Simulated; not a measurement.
# The band structure of 2H-ZrCl₂ 4 layers, 2H (AA') in an electric field

2H-ZrCl₂ 4 layers, 2H (AA'), with a = 3.374 Å in the plane. A PBE calculation by the program (a plane-wave cutoff of 420 eV and 18 × 18 × 1 k-points). The field stands at right angles to the layer. Each panel has its zero at its own valence-band top.

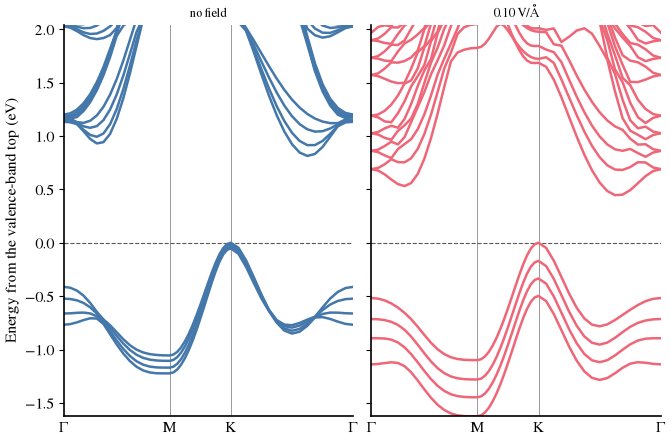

| field | gap on the path (eV) | smallest vertical gap (eV) | valence top | conduction bottom |
| --- | --- | --- | --- | --- |
| no field | 0.81 | 1.50 | K | between Γ and K (about 38 % of the way from Γ) |
| 0.10 V/Å | 0.45 | 1.12 | K | between Γ and K (about 38 % of the way from Γ) |

The gap on this path is largest with no field, 0.81 eV, and smallest with 0.10 V/Å, 0.45 eV. PBE as a rule gives too small a gap, so the measured one is probably larger.

What the underlying runs cost (PBE-D3(BJ), ZrCl2, 12 atoms, k-mesh 18×18×1, cutoff 420 eV), all on 4 threads of Intel Xeon Platinum 8259CL at 2.50GHz (Skylake/Cascade Lake), shared host:

| run | wall time |
| --- | --- |
| SCF, bands and DOS | 67 s |
| SCF and bands (altered settings) | 47 s |
